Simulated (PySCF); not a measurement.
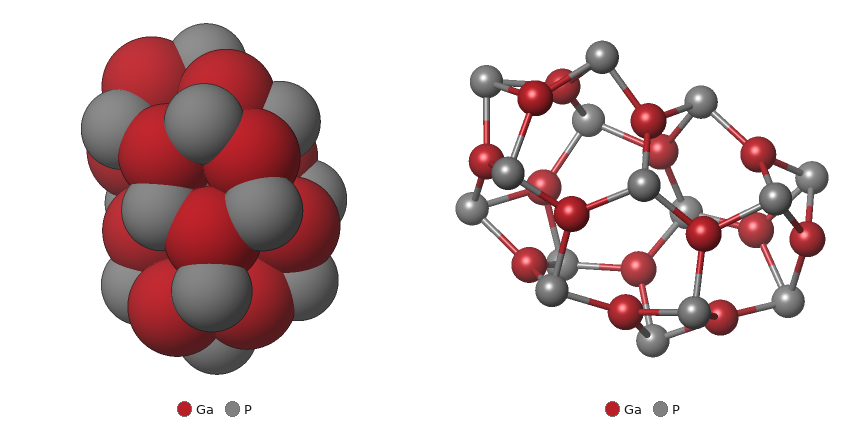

Both panels show the same species.

The geometry was computed by an optimisation with GFN2-xTB. No frequency run is at hand to confirm it as a minimum.

> Count the atoms of each element.

Ga₁₅P₁₅, 30 atoms: 15 gallium and 15 phosphorus.

> Give the symmetry (Schoenflies symbol).

C1.

> How many bonds of each kind are drawn?

45 Ga–P. Sticks follow a distance rule.

The parts below concern this one geometry. Atoms keep their numbers from picture to picture.

### Geometry

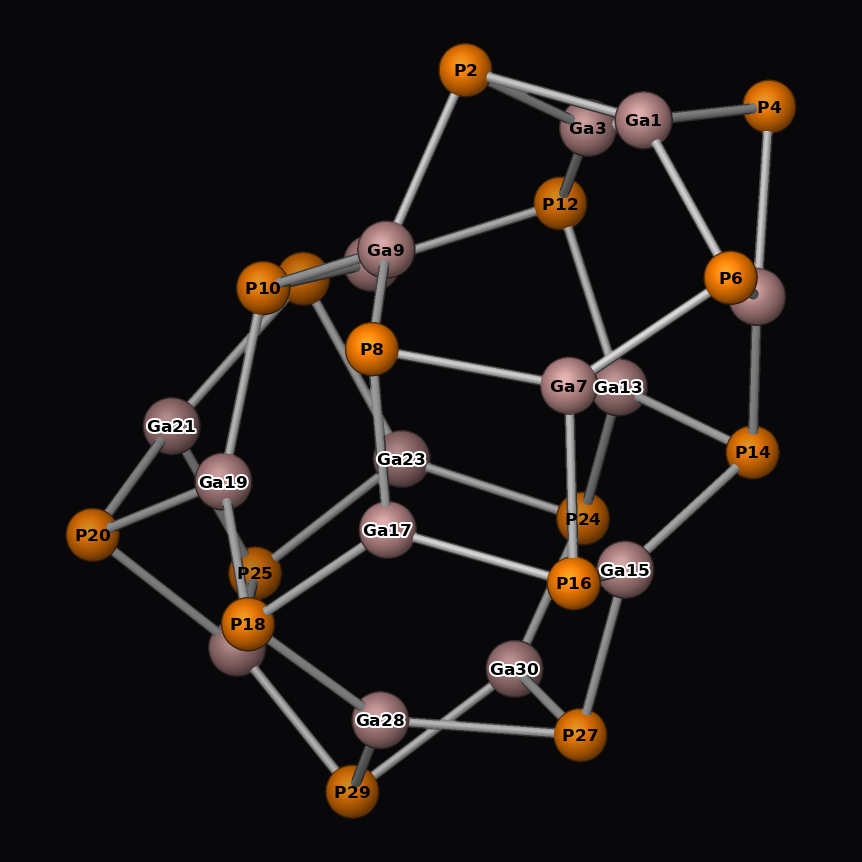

Ga15 lies behind P16. The molecule seen a little off the P16–Ga15 bond, P16 in front. Depth is shown by fading: the farther an atom, the more it takes the colour of the background. No frequency run is at hand to confirm it as a minimum.

> What is the torsion angle Ga7–P16–Ga15–P14? The sign is positive where the front bond must turn clockwise to cover the back bond.

41°, synclinal (gauche).

### NMR shielding

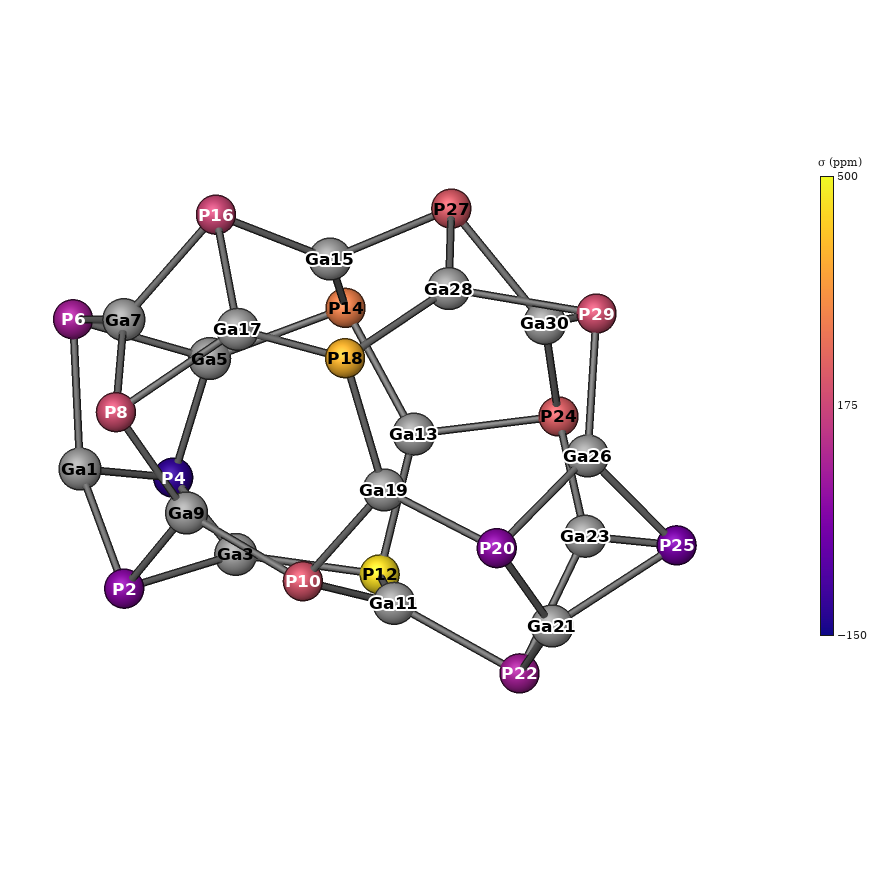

Atoms are coloured by their isotropic NMR shieldings (P only, the others grey). No frequency run is at hand to confirm it as a minimum. Level of theory: GIAO KT3/pcSseg-1 NMR shielding, non-relativistic, gas phase (PySCF 2.14.0).

Give the isotropic NMR shieldings of the P atoms atom by atom.

| atom | σ (ppm) |
| --- | --- |
| P2 | 35.3 |
| P4 | −108.1 |
| P6 | 87.6 |
| P8 | 193.5 |
| P10 | 210.4 |
| P12 | 461.5 |
| P14 | 302.5 |
| P16 | 179.1 |
| P18 | 396.1 |
| P20 | 36.9 |
| P22 | 88.5 |
| P24 | 230.5 |
| P25 | 3.2 |
| P27 | 223.2 |
| P29 | 196.6 |

### Charges

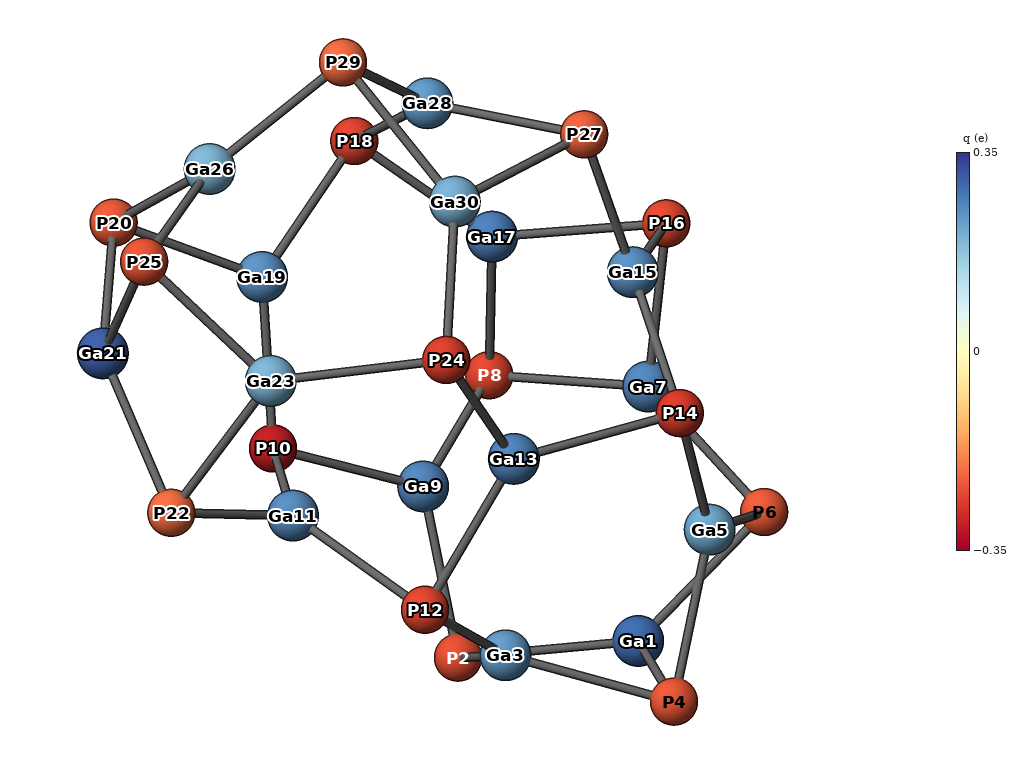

Atoms are coloured by their Mulliken charges. No frequency run is at hand to confirm it as a minimum. Properties computed with PBE/def2-SVP, gas phase (PySCF 2.14.0).

Give the Mulliken charges atom by atom.

```json
{"atom": "Ga1", "value (e)": "0.29"}
{"atom": "P2", "value (e)": "−0.24"}
{"atom": "Ga3", "value (e)": "0.23"}
{"atom": "P4", "value (e)": "−0.23"}
{"atom": "Ga5", "value (e)": "0.21"}
{"atom": "P6", "value (e)": "−0.23"}
{"atom": "Ga7", "value (e)": "0.26"}
{"atom": "P8", "value (e)": "−0.25"}
{"atom": "Ga9", "value (e)": "0.26"}
{"atom": "P10", "value (e)": "−0.30"}
{"atom": "Ga11", "value (e)": "0.25"}
{"atom": "P12", "value (e)": "−0.25"}
{"atom": "Ga13", "value (e)": "0.26"}
{"atom": "P14", "value (e)": "−0.26"}
{"atom": "Ga15", "value (e)": "0.24"}
{"atom": "P16", "value (e)": "−0.25"}
{"atom": "Ga17", "value (e)": "0.26"}
{"atom": "P18", "value (e)": "−0.25"}
{"atom": "Ga19", "value (e)": "0.24"}
{"atom": "P20", "value (e)": "−0.23"}
{"atom": "Ga21", "value (e)": "0.30"}
{"atom": "P22", "value (e)": "−0.21"}
{"atom": "Ga23", "value (e)": "0.19"}
{"atom": "P24", "value (e)": "−0.26"}
{"atom": "P25", "value (e)": "−0.23"}
{"atom": "Ga26", "value (e)": "0.19"}
{"atom": "P27", "value (e)": "−0.22"}
{"atom": "Ga28", "value (e)": "0.23"}
{"atom": "P29", "value (e)": "−0.21"}
{"atom": "Ga30", "value (e)": "0.20"}
```

### Electronic properties

No frequency run is at hand to confirm it as a minimum. Level of theory: PBE/def2-SVP, gas phase (PySCF 2.14.0). Excitations: vertical, linear response.

Predict the main results.

- dipole moment: 0.93 D
- HOMO energy (Kohn–Sham orbital): −5.54 eV
- LUMO energy (Kohn–Sham orbital): −4.34 eV
- HOMO–LUMO gap: 1.20 eV
- mean static polarisability: 844.9 bohr³
- lowest vertical singlet excitation: 1.22 eV
- its oscillator strength: 0.000

Mulliken values depend strongly on the basis set and can even reverse the polarity of a bond. The geometry is semi-empirical. Around Ga, P such bond lengths and angles can be off by a tenth of an ångström or more and by several degrees, and values that hang on the shape move with them.

Wall times with 30 atoms in the input: KT3/pcSseg-1 NMR shielding, 2.4 min; TDDFT PBE/def2-SVP, 3 min. They ran on 4 threads of Arm Neoverse N1. Each time covers all that its run computed. The hosts were shared, so the times are rough.
